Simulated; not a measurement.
# SiSbNH6: one change and its effect

System: SiSbNH6.
Method of run 1: RKS PBE0-D4/def2-TZVPP.

The geometry comes from this level: PBE0-D4/def2-TZVP. Text and figures count atoms from 1; the logs count them from 0 in places.

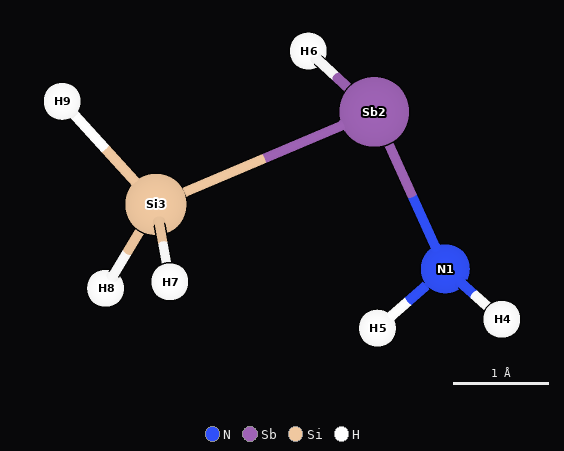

The structure as given in the input (ball-and-stick view, seen at a tilt; atoms are numbered from 1 in the order of the input). Sticks mark near contacts. Bond lengths as drawn: H–N 1.01 Å, H–Sb 1.71 Å, H–Si 1.49 Å, N–Sb 2.05 Å and Sb–Si 2.59 Å.

## Input, run 1
```yaml
crystal:
  periodic: [false, false, false]
  atoms:
    - {symbol: N, position_ang: [-0.047893, 0.620329, -1.934282]}
    - {symbol: Sb, position_ang: [1.099091, 0.995960, -0.282279]}
    - {symbol: Si, position_ang: [0.038665, -0.747715, 1.308754]}
    - {symbol: H, position_ang: [0.432534, -0.005784, -2.568289]}
    - {symbol: H, position_ang: [-0.950082, 0.214169, -1.720087]}
    - {symbol: H, position_ang: [0.035457, 2.193843, 0.320123]}
    - {symbol: H, position_ang: [0.618994, -2.091661, 1.038719]}
    - {symbol: H, position_ang: [-1.432430, -0.825300, 1.086466]}
    - {symbol: H, position_ang: [0.293964, -0.400243, 2.733775]}
basis:
  gaussian: {orbitals: def2-TZVPP}
hamiltonian: {xc: pbe0, dispersion: d4}
output: {orbitals: {seedname: orbitals}}
```

Hardware: 4 CPU threads, shared host.

## Output (run 1)
```
Functional definition: PBE0
  parameter a = 0.25
  parameter kappa = 0.804
  parameter beta = 0.06672455060314922
  exchange = (1 - a)*pbe_x(kappa = kappa, mu = beta*pi^2/3) + a*exact_x
  correlation = pbe_c(beta = beta)
1241 factors; their error is unknown
mean field evaluation 1: about -15991.8609 eV, gradient 5.9e1 eV
mean field evaluation 2: about -15967.2131 eV, gradient 1.1e2 eV
mean field evaluation 4: about -15998.6214 eV, gradient 6.6e0 eV
mean field evaluation 8: about -15998.8898 eV, gradient 5.1e-1 eV
mean field evaluation 16: about -15998.8901 eV, gradient 2.7e-5 eV
mean field -15998.89010302 eV, -587.9483668488 hartree, gradient 2.7e-5 eV, S^2 0.000000; 0 other end points of the search recorded, 0 dependent functions left out
reference -15998.89013668 eV, -587.9483680856 hartree; 25, 25 occupied and 182, 182 virtual orbitals, 1241 factors
Total energy: -15999.05795639 eV, -587.9545353464 hartree
```

For run 2 the input was changed thus:
```diff
-  gaussian: {orbitals: def2-TZVPP}
+  gaussian: {orbitals: def2-SVP}
```

Predict how the results change.

The total energy of run 2 is 116.7 kcal/mol higher, which measures the change of settings and not a stability. The HOMO goes from −6.90 to −6.78 eV. The LUMO goes from −0.91 to −0.62 eV. The basis functions go from 207 to 88.

## Output (run 2)
```
Functional definition: PBE0
  parameter a = 0.25
  parameter kappa = 0.804
  parameter beta = 0.06672455060314922
  exchange = (1 - a)*pbe_x(kappa = kappa, mu = beta*pi^2/3) + a*exact_x
  correlation = pbe_c(beta = beta)
955 factors; integrals over basis functions are off by at most 1.2e-3 eV
mean field evaluation 1: about -15988.4197 eV, gradient 5.0e1 eV
mean field evaluation 2: about -15969.5219 eV, gradient 9.5e1 eV
mean field evaluation 4: about -15993.6833 eV, gradient 3.5e0 eV
mean field evaluation 8: about -15993.8272 eV, gradient 2.4e-1 eV
mean field evaluation 16: about -15993.8274 eV, gradient 2.8e-5 eV
mean field -15993.82740372 eV, -587.7623160810 hartree, gradient 2.8e-5 eV, S^2 0.000000; 0 other end points of the search recorded, 0 dependent functions left out
reference -15993.82743159 eV, -587.7623171052 hartree; 25, 25 occupied and 63, 63 virtual orbitals, 955 factors
Total energy: -15993.99525130 eV, -587.7684843660 hartree
```

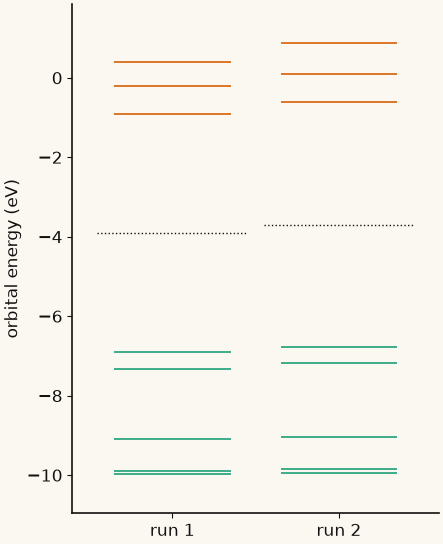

The five highest filled and three lowest empty orbital energies of the two runs; the dotted lines part filled from empty levels. The HOMO–LUMO gap is 5.99 eV in run 1 and 6.15 eV in run 2.

## The two runs side by side

| quantity | run 1 | run 2 |
| --- | --- | --- |
| outcome | converged | converged |
| total energy (hartree) | −587.954535 | −587.768484 |
| HOMO (eV) | −6.90 | −6.78 |
| LUMO (eV) | −0.91 | −0.62 |
| basis functions | 207 | 88 |
| wall time (shared host) | 1.6 s | 0.8 s |
